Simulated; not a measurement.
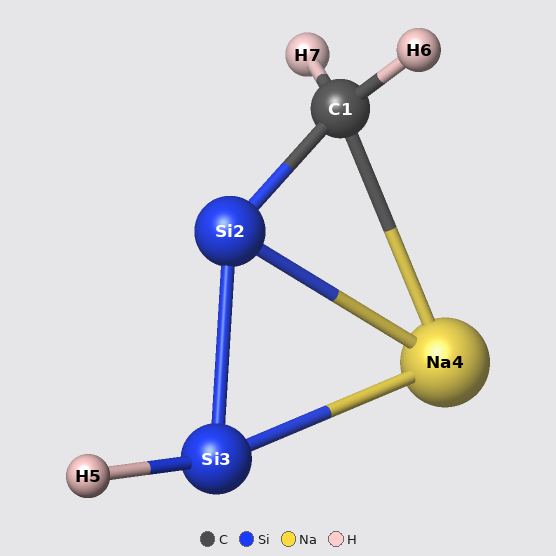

The atoms are numbered. The computed structure is the end point of a PBE0-D4/def2-TZVP optimisation. No frequency run is at hand to confirm it as a minimum.

Which atoms are bonded, and how long are the bonds?

```tsv
bond	length (Å)
C1–Si2	1.750
C1–Na4	2.679
C1–H6	1.089
C1–H7	1.089
Si2–Si3	2.164
Si2–Na4	2.776
Si3–Na4	2.831
Si3–H5	1.503
```

Cost: the PBE0-D4/def2-TZVP run behind this (7 atoms in its input) took 28 s (wall time) on 2 threads of Arm Neoverse V2. The host was shared, so the time is rough. The program was a development build.
